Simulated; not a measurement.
# MnPdC4N4: from a guess to a relaxed structure

Aim: relax a trial structure of MnPdC4N4 and see where it ends.

Method: DFT PBE, scalar-relativistic, plane waves, PAW.

**1. The structure to begin with**

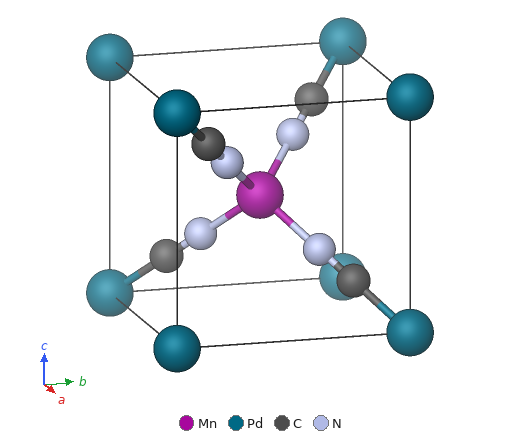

Start, viewed slightly off an axis; manganese purple, palladium blue, carbon dark grey, nitrogen light blue. Atoms on the faces are drawn again on the opposite ones.

Coordinates:

```cif
data_structure
_symmetry_space_group_name_H-M 'P 1'
_symmetry_Int_Tables_number 1
_cell_length_a 5.9329
_cell_length_b 5.9329
_cell_length_c 5.9329
_cell_angle_alpha 90.000
_cell_angle_beta 90.000
_cell_angle_gamma 90.000
_cell_volume 208.83
loop_
_atom_site_label
_atom_site_type_symbol
_atom_site_fract_x
_atom_site_fract_y
_atom_site_fract_z
_atom_site_occupancy
Mn1 Mn 0.50000 0.50000 0.50000 1
Pd1 Pd 0.00000 0.00000 0.00000 1
C1 C 0.18859 0.18859 0.18859 1
C2 C 0.18859 0.81141 0.81141 1
C3 C 0.81141 0.18859 0.81141 1
C4 C 0.81141 0.81141 0.18859 1
N1 N 0.30245 0.30245 0.30245 1
N2 N 0.30245 0.69755 0.69755 1
N3 N 0.69755 0.30245 0.69755 1
N4 N 0.69755 0.69755 0.30245 1
```

The cell is invented: two interpenetrating cyanide-bridged diamond nets (P-43m, No. 215). Lengths come from tabulated atomic sizes and are only a guess.

**2. A first look at the guess**

File input.yaml:

```yaml
crystal:
  lattice:
    - [5.93285137, 0.0, 0.0]
    - [0.0, 5.93285137, 0.0]
    - [0.0, 0.0, 5.93285137]
  atoms:
    - { symbol: Mn, position: [0.5, 0.5, 0.5], spin: 4.0 }
    - { symbol: Pd, position: [0.0, 0.0, 0.0] }
    - { symbol: C, position: [0.18859478, 0.18859478, 0.18859478] }
    - { symbol: C, position: [0.18859478, 0.81140522, 0.81140522] }
    - { symbol: C, position: [0.81140522, 0.18859478, 0.81140522] }
    - { symbol: C, position: [0.81140522, 0.81140522, 0.18859478] }
    - { symbol: "N", position: [0.30245232, 0.30245232, 0.30245232] }
    - { symbol: "N", position: [0.30245232, 0.69754768, 0.69754768] }
    - { symbol: "N", position: [0.69754768, 0.30245232, 0.69754768] }
    - { symbol: "N", position: [0.69754768, 0.69754768, 0.30245232] }
basis:
  ecutwfc: 420
kpoints:
  mp_grid: { grid: [4, 4, 4] }
hamiltonian:
  xc: pbe
scf:
  occupations: { method: gaussian, width: 0.1 }
  lower_state_search: "off"
output:
  forces: true
  stress: true
  eigenvalues: true
  populations: true
magnetization:
  spin_polarized: true
```

On the command line:

```sh
> dft run input.yaml --threads 1 --pin off --max-ram 2560MiB --backend cpu --events-out ev --progress --plain --runs-dir out
```

The program printed, cut to the lines that bear on the results:

```text
[...]
SCF converged after 18 iterations
Magnetization: 3.0000 μB (36.0000 up, 33.0000 down)
Absolute magnetization: 5.8892 μB (∫|ρ↑−ρ↓|, with the PAW one-centre terms)
Spin contamination: 1.4711 ħ² per cell (⟨S²⟩ above its minimum at these occupations)
[...]
Free energy (F): -13405.998725 eV
[...]
E sigma→0 (E₀):  -13405.976731 eV
Entropy (-TS):   -0.043988 eV (-4.399 meV/atom)
Fermi energy:    1.127183 eV
[...]
--- Forces (eV/Å), atoms counted from 1 ---
  atom   1  Mn    -0.00000000    -0.00000000     0.00000000
  atom   2  Pd     0.00000000     0.00000000     0.00000000
  atom   3  C      0.30231534     0.30231534     0.30231534
[...]
  atom   8  N      0.81509559    -0.81509559    -0.81509559
[...]
--- Stress (GPa, compression-positive) ---
        2.648944       0.000000      -0.000000
        0.000000       2.648944      -0.000000
       -0.000000      -0.000000       2.648944
  P = ⅓ Tr σ = 2.6489 GPa (26.489 kbar)
--- Band table (eV; the first three rows and the last of 20) ---
[...]
--- Löwdin populations: 10 sites ---
  site symbol       q [e]    m [muB]
     0     Mn     13.7051     4.2209
     1     Pd     16.5659    -0.6062
     2      C      4.1870    -0.0874
     3      C      4.1870    -0.0874
     4      C      4.1870    -0.0874
     5      C      4.1870    -0.0874
     6      N      5.3195    -0.0623
     7      N      5.3195    -0.0623
     8      N      5.3195    -0.0623
     9      N      5.3195    -0.0623
  spilling = 0.010191 (of n_electrons = 69.000000)
```

It took 9 s on 1 thread of AMD EPYC 9R45 (Zen 5), shared host; peak memory 0.54 GiB.

Site by site:

```
atom  moment in the atom's sphere (μB)  Löwdin electrons
 Mn1                              3.64             13.71
 Pd2                             -0.50             16.57
  C3                             -0.01              4.19
  C4                             -0.01              4.19
  C5                             -0.01              4.19
  C6                             -0.01              4.19
  N7                             -0.04              5.32
  N8                             -0.04              5.32
  N9                             -0.04              5.32
 N10                             -0.04              5.32
```

The Löwdin counts miss 0.70 of the 69 electrons, which the atomic orbitals do not span, so they are no charges.

Read-out: pressure 2.6 GPa, largest force 1.41 eV/Å, gap on this mesh none (metal). A cheap, loose relaxation comes first.

**3. Coarse relaxation**

input.yaml, as its differences from that of step 2:

```diff
@@ -32 +32,6 @@
   spin_polarized: true
+relax:
+  adjacent_minimum: "off"
+  f_tol: 0.04
+  max_steps: 70
+  cell: { stress_tol: 0.4 }
```

On the command line:

```sh
> dft run input.yaml --threads 1 --pin off --max-ram 2560MiB --backend cpu --events-out ev --progress --plain --runs-dir out
```

The program printed:

```text
Warning: RAYON_NUM_THREADS=1 ignored (pool sized by the plan → 1); use --threads N
Engine: dft, x86_64-unknown-linux-gnu
Pseudopotentials: kind: paw
Pseudopotential: Mn, paw, valence charge 15, recommended cutoff 420 eV (normal), Mn.paw
Pseudopotential: Pd, paw, valence charge 18, recommended cutoff 420 eV (normal), Pd.paw
Pseudopotential: C, paw, valence charge 4, recommended cutoff 420 eV (normal), C.paw
Pseudopotential: N, paw, valence charge 5, recommended cutoff 420 eV (normal), N.paw
Functional definition: PBE
  parameter kappa = 0.804
  parameter beta = 0.06672455060314922
  exchange = pbe_x(kappa = kappa, mu = beta*pi^2/3)
  correlation = pbe_c(beta = beta)
Crystal: 10 atoms, lattice volume = 208.829 Å³
Basis set: ecut = 420 eV, 4067 PW (Γ), exchange–correlation on 80×80×80 points (8 copies of the dense FFT grid, shifted against one another)
Bands: 47, of which v1, the nominal top of the filled ones, is band 35 counted from 1 (34 counted from 0)
Symmetry: 24 space group operations
Space group: P-43m (ITA 215), of the structure as read, at distance tolerance 5.9e-5 Å
Magnetic group: BNS 215.70 (UNI 1572), of the structure as read, at distance tolerance 5.9e-5 Å
k-points: 10 of 64 (time reversal used)
Non-local potential: Mn, projectors of the file, l = 0: 3, l = 1: 2, l = 2: 3, l = 3: 1
Non-local potential: Pd, projectors of the file, l = 0: 2, l = 1: 2, l = 2: 2, l = 3: 1
Non-local potential: C, projectors of the file, l = 0: 2, l = 1: 2, l = 2: 1
Non-local potential: N, projectors of the file, l = 0: 2, l = 1: 2, l = 2: 1
PAW form: soft (Blöchl's): semilocal exchange-correlation on the pseudo side does not see the compensation charge
PAW one-centre angular grid: Mn, 590 points (default); XC on 64 Gauss nodes
PAW one-centre angular grid: Pd, 590 points (default); XC on 64 Gauss nodes
PAW one-centre angular grid: C, 110 points (default); XC on 64 Gauss nodes
PAW one-centre angular grid: N, 110 points (default); XC on 64 Gauss nodes
Initial density: superposition of atomic densities (chi_scale 0.1, normalization cell, long waves kept (reshape's long-wave potential 0.06 eV rms))
Starting moments: Σ|m| = 4 μB on 1 of 10 sites
Initial wavefunctions: pseudopotential atomic-orbital guess
Functional: x = pbe(κ = 0.804, μ = 0.2195149727645171), c = pbe(β = 0.06672455060314922)
SCF iter   1: F=—  HF=-13433.030612 eV  |F-HF|=—  |Δ(HF+E_count)|=         —  Δρ=2.58e-1 (↑1.11e-1 ↓2.58e-1)  dr2=4.40e2  dr2_m=1.53e1  M=0.450 μB ∫|m|=0.704 μB  β_m=0.30  ethr=3.10e-3  ⟨swp⟩=6.0  Hψ=3841  notcnv=0  defer=6
preconditioner: auto → none  [metal: Δε(μ)=0.020 eV  Ē_g=11.271 eV  σ=0.100 eV  W_gap=0.11  n_scr=32 (ndim 8)  ℏωp=18.7 eV  f_vac=0.253  D(μ)=16.50/eV (n_scr^D=178)  sad-step TF]
SCF iter   2: F=—  HF=-13426.888947 eV  |F-HF|=—  |Δ(HF+E_count)|=    6.14e0  Δρ=1.88e-1 (↑1.88e-1 ↓7.88e-2)  dr2=1.67e2  dr2_m=7.26e0  M=3.000 μB ∫|m|=3.019 μB  β_m=0.30  ethr=3.10e-3  ⟨swp⟩=5.0  Hψ=2791  notcnv=0  defer=121
SCF iter   3: F=—  HF=-13408.562687 eV  |F-HF|=—  |Δ(HF+E_count)|=    1.83e1  Δρ=6.26e-2 (↑6.26e-2 ↓4.68e-2)  dr2=3.41e1  dr2_m=4.44e-1  M=3.000 μB ∫|m|=3.660 μB  β_m=0.30  ethr=3.10e-3  ⟨swp⟩=4.4  Hψ=2211  notcnv=0  defer=87
SCF iter   4: F=—  HF=-13405.858823 eV  |F-HF|=—  |Δ(HF+E_count)|=    2.70e0  Δρ=2.62e-2 (↑2.62e-2 ↓1.98e-2)  dr2=1.34e0  dr2_m=6.66e-1  M=3.141 μB ∫|m|=5.353 μB  β_m=0.30  ethr=3.10e-3  ⟨swp⟩=2.9  Hψ=1975  notcnv=0  defer=100
SCF iter   5: F=—  HF=-13405.869448 eV  |F-HF|=—  |Δ(HF+E_count)|=   1.06e-2  Δρ=2.35e-2 (↑2.35e-2 ↓1.13e-2)  dr2=7.11e-1  dr2_m=4.84e-1  M=3.004 μB ∫|m|=5.570 μB  β_m=0.30  ethr=1.94e-3  ⟨swp⟩=2.1  Hψ=1337  notcnv=0  defer=102
SCF iter   6: F=—  HF=-13405.900002 eV  |F-HF|=—  |Δ(HF+E_count)|=   3.06e-2  Δρ=1.41e-2 (↑1.41e-2 ↓1.02e-2)  dr2=1.18e-1  dr2_m=2.66e-1  M=3.000 μB ∫|m|=5.635 μB  β_m=0.30  ethr=1.03e-3  ⟨swp⟩=2.5  Hψ=1160  notcnv=0  defer=102
Mixer restart at iter 6: flushing history
spin-set hold released at iteration 6 (the charge has settled, or the pull on large starting moments outlasts its swing): the magnetisation degrees of freedom join the quasi-Newton model from the next iteration; the mixer history was flushed
SCF iter   7: F=—  HF=-13405.992900 eV  |F-HF|=—  |Δ(HF+E_count)|=   9.29e-2  Δρ=1.15e-2 (↑5.58e-3 ↓1.15e-2)  dr2=8.81e-1  dr2_m=4.01e-2  M=3.000 μB ∫|m|=5.431 μB  β_m=0.26  ethr=1.71e-4  ⟨swp⟩=2.5  Hψ=1482  notcnv=0  defer=102
SCF iter   8: F=—  HF=-13406.009356 eV  |F-HF|=—  |Δ(HF+E_count)|=   1.65e-2  Δρ=1.68e-2 (↑1.68e-2 ↓4.15e-3)  dr2=7.09e-1  dr2_m=1.96e-1  M=3.000 μB ∫|m|=5.767 μB  β_m=0.06  ethr=1.71e-4  ⟨swp⟩=2.5  Hψ=1886  notcnv=0  defer=102
SCF iter   9: F=—  HF=-13405.963836 eV  |F-HF|=—  |Δ(HF+E_count)|=   4.55e-2  Δρ=9.89e-3 (↑9.89e-3 ↓5.92e-3)  dr2=6.96e-2  dr2_m=1.16e-1  M=3.000 μB ∫|m|=5.745 μB  β_m=0.08  ethr=1.71e-4  ⟨swp⟩=2.5  Hψ=1093  notcnv=0  defer=102
SCF iter  10: F=—  HF=-13405.989640 eV  |F-HF|=—  |Δ(HF+E_count)|=   2.58e-2  Δρ=4.20e-3 (↑4.20e-3 ↓3.31e-3)  dr2=5.30e-3  dr2_m=2.62e-2  M=3.000 μB ∫|m|=5.798 μB  β_m=0.16  ethr=1.01e-4  ⟨swp⟩=2.0  Hψ=1038  notcnv=0  defer=102
SCF iter  11: F=—  HF=-13406.000115 eV  |F-HF|=—  |Δ(HF+E_count)|=   1.05e-2  Δρ=3.39e-3 (↑3.39e-3 ↓9.08e-4)  dr2=3.31e-2  dr2_m=6.87e-3  M=3.000 μB ∫|m|=5.862 μB  β_m=0.21  ethr=7.68e-6  ⟨swp⟩=2.7  Hψ=1817  notcnv=0  defer=102
SCF iter  12: F=—  HF=-13405.998884 eV  |F-HF|=—  |Δ(HF+E_count)|=   1.23e-3  Δρ=1.17e-3 (↑1.17e-3 ↓4.14e-4)  dr2=5.60e-3  dr2_m=6.68e-4  M=3.000 μB ∫|m|=5.865 μB  β_m=0.31  ethr=7.68e-6  ⟨swp⟩=1.9  Hψ=1097  notcnv=0  defer=102
SCF iter  13: F=—  HF=-13405.998601 eV  |F-HF|=—  |Δ(HF+E_count)|=   2.83e-4  Δρ=2.68e-4 (↑2.68e-4 ↓2.22e-4)  dr2=6.95e-5  dr2_m=9.23e-5  M=3.000 μB ∫|m|=5.872 μB  β_m=0.47  ethr=7.68e-6  ⟨swp⟩=1.4  Hψ=853  notcnv=0  defer=102
SCF iter  14: F=—  HF=-13405.998722 eV  |F-HF|=—  |Δ(HF+E_count)|=   1.21e-4  Δρ=2.02e-4 (↑2.02e-4 ↓6.20e-5)  dr2=1.19e-4  dr2_m=2.39e-5  M=3.000 μB ∫|m|=5.878 μB  β_m=0.57  ethr=1.01e-7  ⟨swp⟩=2.0  Hψ=1413  notcnv=0  defer=102
SCF iter  15: F=—  HF=-13405.998723 eV  |F-HF|=—  |Δ(HF+E_count)|=   9.19e-7  Δρ=8.92e-5 (↑8.92e-5 ↓3.92e-5)  dr2=1.45e-5  dr2_m=7.01e-6  M=3.000 μB ∫|m|=5.879 μB  β_m=0.74  ethr=1.01e-7  ⟨swp⟩=2.1  Hψ=1061  notcnv=0  defer=102
SCF iter  16: F=—  HF=-13405.998725 eV  |F-HF|=—  |Δ(HF+E_count)|=   1.53e-6  Δρ=1.68e-5 (↑1.68e-5 ↓5.48e-6)  dr2=4.40e-7  dr2_m=2.08e-7  M=3.000 μB ∫|m|=5.880 μB  β_m=0.78  ethr=2.10e-8  ⟨swp⟩=2.0  Hψ=1197  notcnv=0  defer=102
SCF iter  17: F=—  HF=-13405.998725 eV  |F-HF|=—  |Δ(HF+E_count)|=   1.33e-7  Δρ=7.02e-6 (↑3.37e-6 ↓7.02e-6)  dr2=2.36e-7  dr2_m=1.78e-8  M=3.000 μB ∫|m|=5.881 μB  β_m=0.65  ethr=6.38e-10  ⟨swp⟩=2.4  Hψ=1413  notcnv=0  defer=102
SCF iter  18: F=-13405.998725 eV  HF=-13405.998725 eV  |F-HF|=5.02e-8  |Δ(HF+E_count)|=   2.65e-8  Δρ=3.63e-6 (↑3.63e-6 ↓1.30e-6)  dr2=5.87e-8  dr2_m=5.03e-9  M=3.000 μB ∫|m|=5.881 μB  ethr=1.45e-10  ⟨swp⟩=10.1  Hψ=4503  notcnv=0
SCF 1 converged in 18 iterations: F = -13405.998725 eV  dr2 = 5.87e-8
relax step   1: F+E_penalty+E_count = -13405.99872460 eV  Δ(F+E_penalty+E_count) = +0.000e0 eV  max|allowed force component| = 8.151e-1 eV/Å  Δτ_max = 0.0000 Å  P = +2.649 GPa  Ω = 208.829 Å³  (18 SCF iters, dr2 threshold 1.00e-7 eV, accepted)
[... 22 lines left out ...]
relax step   2: F+E_penalty+E_count = -13406.25703356 eV  Δ(F+E_penalty+E_count) = -2.583e-1 eV  max|allowed force component| = 2.832e-1 eV/Å  Δτ_max = 0.0425 Å  P = +0.447 GPa  Ω = 212.232 Å³  energy of the carried Pulay correction = -6.137e-3 eV  (12 SCF iters, dr2 threshold 1.00e-6 eV, accepted)
[... 17 lines left out ...]
relax step   3: F+E_penalty+E_count = -13406.32315689 eV  Δ(F+E_penalty+E_count) = -6.612e-2 eV  max|allowed force component| = 3.543e-2 eV/Å  Δτ_max = 0.0361 Å  P = +0.204 GPa  Ω = 212.009 Å³  energy of the carried Pulay correction = -5.737e-3 eV  (11 SCF iters, dr2 threshold 1.00e-6 eV, accepted)
[... 10 lines left out ...]
relax step   4: F+E_penalty+E_count = -13406.32924137 eV  Δ(F+E_penalty+E_count) = -6.084e-3 eV  max|allowed force component| = 3.500e-2 eV/Å  Δτ_max = 0.0000 Å  P = +0.245 GPa  Ω = 212.009 Å³  stress off target by 2.45e-1 GPa  SCF on the basis re-selected at this cell (its energy is not comparable with the rows above)  (6 SCF iters)
basis re-selected at this cell: Δ(F+E_penalty+E_count) = -6.084e-3 eV, ΔP = +0.041 GPa vs the last step (what re-selecting the basis moved, of the pressure what is left beyond the Pulay correction that the steps carried, after the strain that the cell walked since its last selection, with what the two solves' SCF thresholds leave and, on support functions, any second-order correction that the steps lacked; it is no measure of the basis error at this ecutwfc). This SCF's stress stands 2.45e-1 GPa from its target on what of the cell is left free (relax.cell.stress_tol is 4.00e-1 GPa) and its largest allowed force component is 3.50e-2 eV/Å (relax.f_tol is 4.00e-2 eV/Å): within both
SCF converged after 6 iterations
Magnetization: 3.0000 μB (36.0000 up, 33.0000 down)
Absolute magnetization: 5.6475 μB (∫|ρ↑−ρ↓|, with the PAW one-centre terms)
Spin contamination: 1.3463 ħ² per cell (⟨S²⟩ above its minimum at these occupations)
Per-site moments (μB) at R_I (Å): [(3.4171697918089268, 0.8090163920841211), (-0.5563081693049949, 0.8352690145255853), (0.0003979010016341818, 0.48584270498707144), (0.00039790100163405626, 0.4858427049870717), (0.0003979010016340878, 0.4858427049870717), (0.0003979010016341281, 0.4858427049870717), (-0.03204819007557675, 0.48584270498707144), (-0.032048190075576875, 0.4858427049870717), (-0.03204819007557681, 0.4858427049870717), (-0.03204819007557694, 0.4858427049870717)]
Free energy (F): -13406.329241 eV
Harris-Foulkes:  -13406.329241 eV  (|F-HF|=1.07e-7)
Internal energy: -13406.288316 eV  (E = F + TS)
E sigma→0 (E₀):  -13406.308779 eV
Entropy (-TS):   -0.040925 eV (-4.093 meV/atom)
Fermi energy:    0.990512 eV
--- Per-component energies (eV) ---
  E_band       = -1170.856126
  E_kinetic    = 1655.945009
  E_local      = -9642.138282  (includes V_loc(G=0)·N_el)
  E_nonlocal   = 763.693325
  E_hartree    = 3827.531786
  E_xc         = -696.653950
  E_vxc        = -875.066683  (∫ρ·V_xc dr)
  E_paw        = -5955.508038  (= ΣΔE_a)
  E_vpaw       = -728.355518  (= ΣTr[D̂ρ^β])
  E_aug_tail   = 0.000653  (compensation charges beyond the density's cutoff)
  E_ewald      = -3359.158819
  E_smearing   = -0.040925  (= −TS)
  E_closure    = 0.000000  (closes the sum)
  Σ components = -13406.329241   (vs F -13406.329241, Δ=0.00e0)
--- Forces (eV/Å), atoms counted from 1 ---
  atom   1  Mn     0.00000000    -0.00000000     0.00000000
  atom   2  Pd    -0.00000000     0.00000000     0.00000000
  atom   3  C      0.00998950     0.00998950     0.00998950
  atom   4  C      0.00998950    -0.00998950    -0.00998950
  atom   5  C     -0.00998950     0.00998950    -0.00998950
  atom   6  C     -0.00998950    -0.00998950     0.00998950
  atom   7  N      0.03499536     0.03499536     0.03499536
  atom   8  N      0.03499536    -0.03499536    -0.03499536
  atom   9  N     -0.03499536     0.03499536    -0.03499536
  atom  10  N     -0.03499536    -0.03499536     0.03499536
  max |Σ_I F_I| component: 2.78e-17 eV/Å
--- Stress (GPa, compression-positive) ---
        0.245050      -0.000000       0.000000
       -0.000000       0.245050       0.000000
        0.000000       0.000000       0.245050
  P = ⅓ Tr σ = 0.2450 GPa (2.450 kbar)
--- Band table (eV; the first three rows and the last of 20) ---
  k-point 0 ↑: bands = ["-83.7361", "-80.3729", "-49.4186", "-49.4186", "-49.4186", "-49.0965", "-49.0965", "-49.0965", "-16.4474", "-16.3279", "-16.3279", "-16.3279", "-6.9959", "-6.2744", "-6.2744", "-6.2744", "-4.5411", "-4.1942", "-4.1942", "-4.1942", "-3.5894", "-3.5894", "-2.7290", "-2.7290", "-2.7290", "-2.2912", "-2.2912", "-2.2912", "-1.8252", "-1.8252", "-0.3838", "-0.3838", "0.1912", "0.1912", "0.1912", "0.7690", "0.7690", "0.7690", "5.6395", "5.6395", "5.6395", "6.1564", "6.1564", "6.4067", "6.4067", "6.4067", "6.4847"]
[... 3 lines left out ...]
--- Relaxed structure (3 steps of the walk, 3 accepted, 1 SCFs on fresh bases) ---
  F+E_penalty+E_count = -13406.32924137 eV   max|allowed force component| = 3.500e-2 eV/Å   (the final SCF, on the basis selected at the relaxed cell)
  cell:  # Å, volume = 212.0086 Å³
    - [5.9628123085517055, -1.2197556314452491e-33, 1.2197556314452495e-33]
    - [2.567906592516314e-34, 5.9628123085517055, 8.666684749742561e-33]
    - [1.1555579666323415e-33, 8.666684749742561e-33, 5.9628123085517055]
  atoms:
    - { symbol: Mn, position: [0.5, 0.5, 0.5] }
    - { symbol: Pd, position: [1.7543572570335375e-19, 1.1695715046890227e-19, -5.847857523445125e-20] }
    - { symbol: C, position: [0.19606074629461012, 0.19606074629461012, 0.19606074629461012] }
    - { symbol: C, position: [0.19606074629461012, 0.8039392537053901, 0.8039392537053901] }
    - { symbol: C, position: [0.8039392537053901, 0.19606074629461012, 0.8039392537053901] }
    - { symbol: C, position: [0.8039392537053901, 0.8039392537053901, 0.19606074629461012] }
    - { symbol: N, position: [0.31010147049848813, 0.31010147049848813, 0.3101014704984882] }
    - { symbol: N, position: [0.31010147049848813, 0.6898985295015119, 0.6898985295015119] }
    - { symbol: N, position: [0.6898985295015119, 0.31010147049848813, 0.6898985295015119] }
    - { symbol: N, position: [0.6898985295015119, 0.6898985295015119, 0.31010147049848813] }
--- Löwdin populations: 10 sites ---
  site symbol       q [e]    m [muB]
     0     Mn     13.7234     4.0160
     1     Pd     16.6274    -0.6529
     2      C      4.1770    -0.0492
     3      C      4.1770    -0.0492
     4      C      4.1770    -0.0492
     5      C      4.1770    -0.0492
     6      N      5.3139    -0.0413
     7      N      5.3139    -0.0413
     8      N      5.3139    -0.0413
     9      N      5.3139    -0.0413
  spilling = 0.009936 (of n_electrons = 69.000000)
```

Run time: 26 s. Hardware: 1 thread of AMD EPYC 9R45 (Zen 5), shared host; peak memory 0.57 GiB.

The steps of the relaxation:

| step | E - E(step 1) (eV/cell) | largest force component (eV/Å) | pressure (GPa) | volume (Å³) |
| --- | --- | --- | --- | --- |
| 1 | 0.0000 | 0.8151 | 2.65 | 208.83 |
| 2 | -0.2583 | 0.2832 | 0.45 | 212.23 |
| 3 | -0.3244 | 0.0354 | 0.20 | 212.01 |
| 4 | -0.3305 | 0.0350 | 0.25 | 212.01 |

Step 1 is the start. Step 4 repeats the geometry before it on a plane-wave basis chosen anew for that cell, so its energy need not be comparable with the rows above.

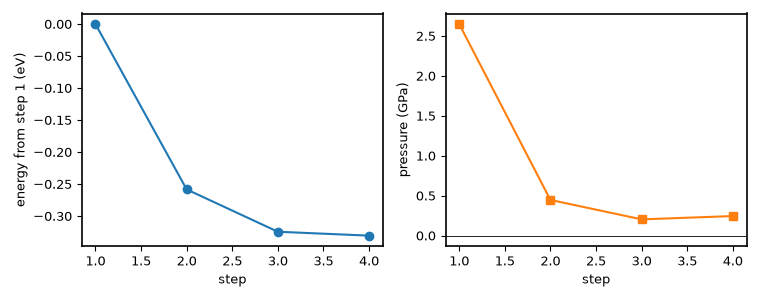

Energy and pressure along the relaxation.

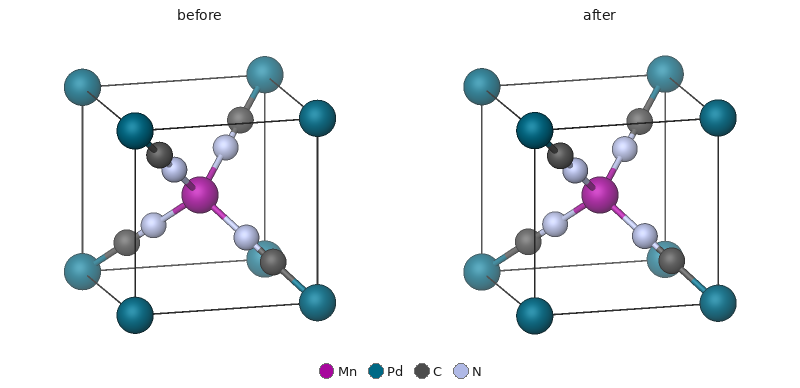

Before and after, at one scale. The change is too small to see at this scale.

|  | before | after | change |
| --- | --- | --- | --- |
| a (Å) | 5.933 | 5.963 | +0.5 % |
| b (Å) | 5.933 | 5.963 | +0.5 % |
| c (Å) | 5.933 | 5.963 | +0.5 % |
| volume (Å³/atom) | 20.88 | 21.20 | +1.5 % |
| shortest distance (Å) | 1.170 | 1.178 | +0.7 % |
| space group (0.01 Å) | P-43m | P-43m | same |

The run keeps the 24 symmetry operations of the start, so it could not have lowered the symmetry.

Site by site:

```
atom  moment in the atom's sphere (μB)  Löwdin electrons
 Mn1                              3.42             13.72
 Pd2                             -0.56             16.63
  C3                              0.00              4.18
  C4                              0.00              4.18
  C5                              0.00              4.18
  C6                              0.00              4.18
  N7                             -0.03              5.31
  N8                             -0.03              5.31
  N9                             -0.03              5.31
 N10                             -0.03              5.31
```

The Löwdin counts miss 0.69 of the 69 electrons, which the atomic orbitals do not span, so they are no charges.

[end of part 1 of 3]
